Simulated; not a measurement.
System: Cf⁺ (Z = 98, 97 electrons), configuration [Rn] 5f10 7s1 (high spin). Method: scalar-relativistic Kohn-Sham, BLYP, spin-polarised, spherical densities, point nucleus; computed with the in-house radial solver.

```
Z 98
configuration [Rn] 5f10 7s1
relativity scalar-relativistic
functional b88,lyp
spin polarised
nucleus point
c 137.035999084
```

The run was one of a batch (task.json lists them), launched with:
```bash
python run_ks.py task.json out
```

Wanted: the screened charge −r V(r) of the Kohn-Sham potential of spin up.

Close to the nucleus it reaches 97.7, near the nuclear charge 98. It falls through 49.5, midway between the nuclear and the ionic charge, at r = 0.14 bohr, and stands at 1.14 at the end of the plot (r = 12 bohr); the net charge is +1. The exact potential would level off one unit above the net charge.

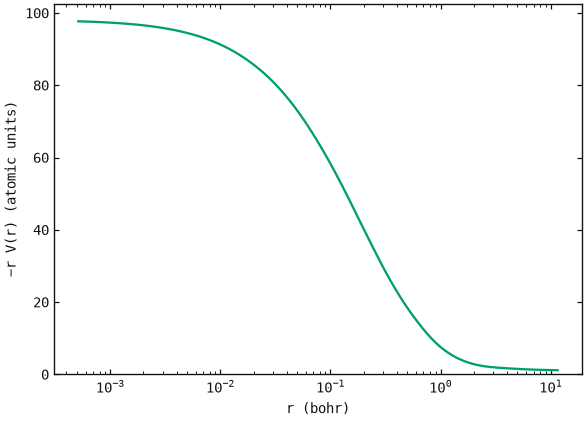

Run time: the run behind this took 0.43 s of wall time on one thread (processor not recorded).
